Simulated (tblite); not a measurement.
# C2H7PSi (SMILES [SiH3][C@@H]1C[P@@H]1) at GFN2-xTB (GB ε = 8.93, born kernel p16)

Aim: the vertical singlet–triplet gap of C2H7PSi at GFN2-xTB (GB ε = 8.93, born kernel p16), from 2 runs. Input form: an ASE script.

Program for the calculation: tblite 0.8.0.

7 further runs of the same task are left out: 7 set aside as unsound or not needed.

### 1 The system as given

C2H7PSi has 11 atoms, charge 0, and is taken as a singlet. As SMILES, `[SiH3][C@@H]1C[P@@H]1`. The coordinates come from a GFN2-xTB relaxation.

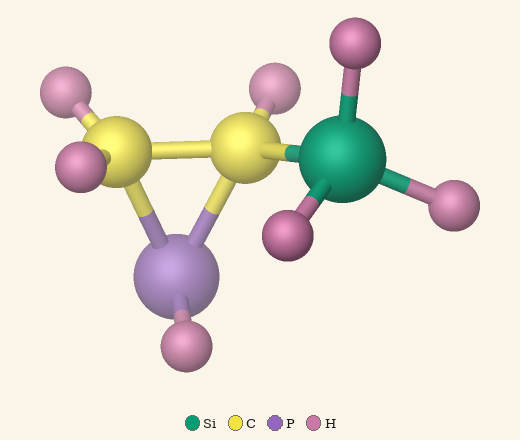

Viewed from a chosen angle; silicon teal, carbon yellow, phosphorus purple, hydrogen pink.

### 2 The energy at GFN2-xTB (GB ε = 8.93, born kernel p16)

File script.py:

```python
# GFN2-xTB single point with ASE
import json
import numpy as np
from ase.io.zmatrix import parse_zmatrix
from tblite.ase import TBLite
from ase.units import kJ, mol as mol_
from ase.units import Debye

molecule = parse_zmatrix("""
Si
C 1 1.887806
C 2 1.502636 1 120.84942
P 3 1.839435 2 66.45869 1 -113.47277
H 1 1.46224 2 109.21767 3 153.89027
H 1 1.464975 5 111.012 2 -118.70628
H 1 1.465614 5 110.41734 6 -122.09841
H 2 1.087479 3 113.83237 4 103.40076
H 3 1.083493 2 117.67323 8 -4.91459
H 3 1.081752 9 113.24412 2 143.91341
H 4 1.403233 3 95.02534 10 -17.66748
""")
start = molecule.get_positions()

molecule.calc = TBLite(
    method="GFN2-xTB",
    multiplicity=1,
    spin_polarization=1.0,
    solvation=("gb", 8.93, "p16"),
)
print(f"Energy: {molecule.get_potential_energy() / (kJ / mol_):.6f} kJ/mol")
print(f"Dipole: {np.linalg.norm(molecule.get_dipole_moment()) / Debye:.4f} D")
for a, q in zip(molecule, molecule.get_charges()):
    print(f"{a.symbol}{a.index + 1} {q:+.4f}")
json.dump(dict(energy=molecule.get_potential_energy(), forces=molecule.get_forces().tolist(), dipole=molecule.get_dipole_moment().tolist(), charges=molecule.get_charges().tolist(),
               symbols=molecule.get_chemical_symbols(), start=start.tolist(), final=molecule.positions.tolist()), open("results.json", "w"))
```

The run is started by

```bash
$ python script.py
```

Standard output:

```text
------------------------------------------------------------
  cycle        total energy    energy error   density error
------------------------------------------------------------
      1     -11.96537605344  -1.2103066E+01   1.6159737E-01
      2     -12.05436850490  -8.8992451E-02   5.1753291E-02
      3     -12.05687994240  -2.5114375E-03   5.1279760E-02
      4     -12.05973248418  -2.8525418E-03   2.2080954E-02
      5     -12.05959855415   1.3393003E-04   1.7695769E-02
      6     -12.05984875492  -2.5020077E-04   7.6684225E-03
      7     -12.05989488271  -4.6127789E-05   1.7521190E-03
      8     -12.05989651074  -1.6280318E-06   5.6140710E-04
      9     -12.05989674218  -2.3143875E-07   2.7085476E-04
     10     -12.05989727123  -5.2904492E-07   1.1198391E-04
     11     -12.05989733836  -6.7134836E-08   2.5630053E-05
     12     -12.05989733972  -1.3564474E-09   1.5361951E-05
------------------------------------------------------------

 total:                                   0.017 sec
Energy: -31663.256109 kJ/mol
Dipole: 2.1520 D
Si1 +0.4677
C2 -0.1145
C3 -0.0497
P4 -0.1894
H5 -0.0805
H6 -0.0819
H7 -0.0830
H8 +0.0187
H9 +0.0345
H10 +0.0406
H11 +0.0376
```

It took 1 s on 1 thread of Intel Xeon Platinum 8175M at 2.50GHz (Skylake/Cascade Lake), shared host.

### 3 The triplet at the same level

File run.py:

```python
import json
import numpy as np
from ase.io.zmatrix import parse_zmatrix
from tblite.ase import TBLite
from ase.units import Debye

atoms = parse_zmatrix("""
Si
C 1 1.887806
C 2 1.502636 1 120.84942
P 3 1.839435 2 66.45869 1 -113.47277
H 1 1.46224 2 109.21767 3 153.89027
H 1 1.464975 5 111.012 2 -118.70628
H 1 1.465614 5 110.41734 6 -122.09841
H 2 1.087479 3 113.83237 4 103.40076
H 3 1.083493 2 117.67323 8 -4.91459
H 3 1.081752 9 113.24412 2 143.91341
H 4 1.403233 3 95.02534 10 -17.66748
""")
start = atoms.get_positions()

atoms.calc = TBLite(
    method="GFN2-xTB",
    multiplicity=3,
    spin_polarization=1.0,
    solvation=("gb", 8.93, "p16"),
)
print(f"Potential energy: {atoms.get_potential_energy():.6f} eV")
print(f"Dipole: {np.linalg.norm(atoms.get_dipole_moment()) / Debye:.4f} D")
for a, q in zip(atoms, atoms.get_charges()):
    print(f"{a.symbol}{a.index + 1} {q:+.4f}")
json.dump(dict(energy=atoms.get_potential_energy(), forces=atoms.get_forces().tolist(), dipole=atoms.get_dipole_moment().tolist(), charges=atoms.get_charges().tolist(),
               symbols=atoms.get_chemical_symbols(), start=start.tolist(), final=atoms.positions.tolist()), open("results.json", "w"))
```

The run is started by

```bash
$ python run.py
```

Standard output:

```text
------------------------------------------------------------
  cycle        total energy    energy error   density error
------------------------------------------------------------
      1     -11.75919926658  -1.1896889E+01   2.2476029E-01
      2     -11.81132239390  -5.2123127E-02   1.4837515E-01
      3     -11.86330796623  -5.1985572E-02   1.1841016E-01
      4     -11.88531926238  -2.2011296E-02   5.8249290E-02
      5     -11.88786067661  -2.5414142E-03   4.6064780E-02
      6     -11.88814052218  -2.7984557E-04   2.7475958E-02
      7     -11.89008357342  -1.9430512E-03   1.3158416E-02
      8     -11.89034080031  -2.5722690E-04   3.8517549E-03
      9     -11.89035877694  -1.7976627E-05   1.2730972E-03
     10     -11.89036084551  -2.0685711E-06   5.5753036E-04
     11     -11.89036099823  -1.5271872E-07   2.2535569E-04
     12     -11.89036096194   3.6286780E-08   1.7337442E-04
     13     -11.89036102215  -6.0210384E-08   2.3858051E-05
     14     -11.89036102263  -4.7455906E-10   1.3042504E-05
------------------------------------------------------------

 total:                                   0.019 sec
Potential energy: -323.553204 eV
Dipole: 3.3509 D
Si1 +0.4420
C2 -0.0791
C3 -0.0387
P4 -0.3216
H5 -0.0749
H6 -0.0365
H7 -0.0762
H8 +0.0307
H9 +0.0341
H10 +0.0504
H11 +0.0698
```

It took 0.95 s on 1 thread of Intel Xeon Platinum 8175M at 2.50GHz (Skylake/Cascade Lake), shared host.

### 4 Outcome

At GFN2-xTB (GB ε = 8.93, born kernel p16):

| quantity | value |
| --- | --- |
| singlet: total energy | -12.05990 Eh |
| singlet: dipole moment | 2.15 D |
| singlet: largest force on an atom | 0.167 eV/Å |
| triplet: total energy | -11.89036 Eh |
| triplet: dipole moment | 3.35 D |
| triplet: largest force on an atom | 5.408 eV/Å |
| vertical energy of the triplet above the singlet | 4.613 eV |

**Reading.** At this shape the triplet lies 4.61 eV (445 kJ/mol) above the singlet. Mulliken charges (singlet) run from -0.19 on P4 to +0.47 on Si1.
